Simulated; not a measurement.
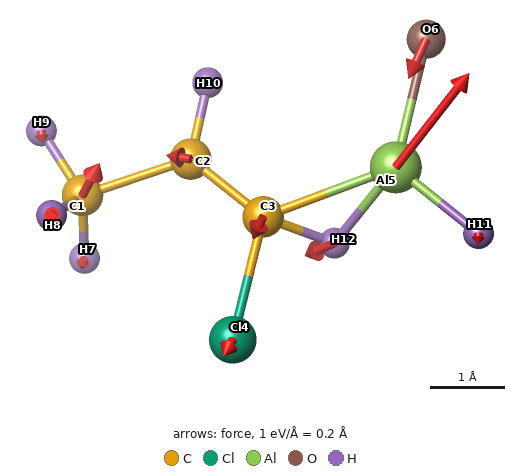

Starting geometry of C3H6AlClO with the computed forces as red arrows. The picture is a ball-and-stick view, seen at a tilt.

The run was meant to prepare an end point of a later path (hydrogen shift) calculation, from a guessed geometry; whether the relaxed structure still is that end point isn't judged here.

The calculation used RKS PBE/6-31G. Settings: no spin polarisation; force threshold 0.02 eV/Å; at most 50 steps.

Question: What follows when this structure is relaxed?

Answer: It isn't relaxed: the largest force vector, on Al5, is 8.34 eV/Å. The final displacements have little in common with the starting forces (cosine between the two patterns 0.15). Over 36 accepted moves (38 points after the start) the energy falls by 72.6 kcal/mol. Largest force component: 5.6 eV/Å at the start, 0.018 eV/Å at the end. The line search rejected the trial steps at points 14, 35 of the run, counted from 0. H11 moves most after the best rigid fit: 3.05 Å. By element the largest moves are H 3.05 Å, C 1.12 Å, Al 0.89 Å, Cl 0.75 Å, O 0.66 Å. Among the contacts that change: Al5–H12 1.540 → 2.895 Å, C3–Al5 1.941 → 2.666 Å, Cl4–Al5 3.239 → 3.607 Å, Al5–O6 1.854 → 1.685 Å. Bonds break: Al5–H12 (1.54 → 2.89 Å), C3–Al5 (1.94 → 2.67 Å). Bond angles that change, for instance: O6–Al5–H11 118.9° → 161.2°, Cl4–C3–H12 92.6° → 112.0°, H7–C1–H9 113.8° → 106.7°. Among other motions, groups turn about C1–C2 by about 55°. Cost: 5.5 min on 1 thread of Intel(R) Xeon(R) Platinum 8259CL CPU @ 2.50GHz (Skylake/Cascade Lake), with other jobs on the host, peak memory 0.2 GiB.
